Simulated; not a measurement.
# Bands of GaN along high-symmetry lines

A single layer of GaN with a hexagonal cell, flat; a = 3.212 Å in the plane. The bands below were taken from a PBE calculation by the program (a plane-wave cutoff of 420 eV and 9 × 9 × 1 k-points). Dots are the computed points. Zero is the top of the valence band.

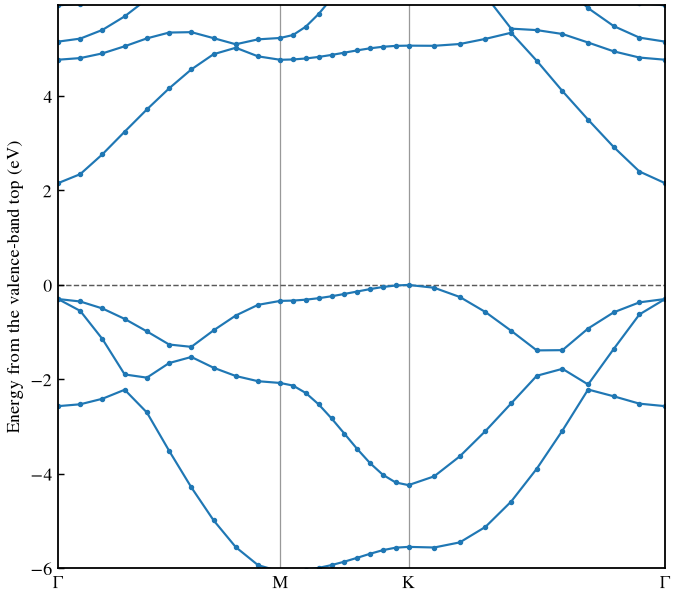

## Questions

1. Where on the path is the highest filled state?
2. Where is the bottom of the conduction band?
3. Is the gap on this path direct, and how large is it?

## Answers

1. At K.
2. At Γ.
3. Indirect, 2.16 eV; the smallest vertical gap is 2.45 eV.

PBE as a rule gives too small a gap, so the measured one is probably larger.

Measured cost: 2.9 s on 4 threads of Arm Neoverse V1, shared host (SCF and bands, PBE, GaN, 2 atoms, k-mesh 9×9×1, cutoff 420 eV).
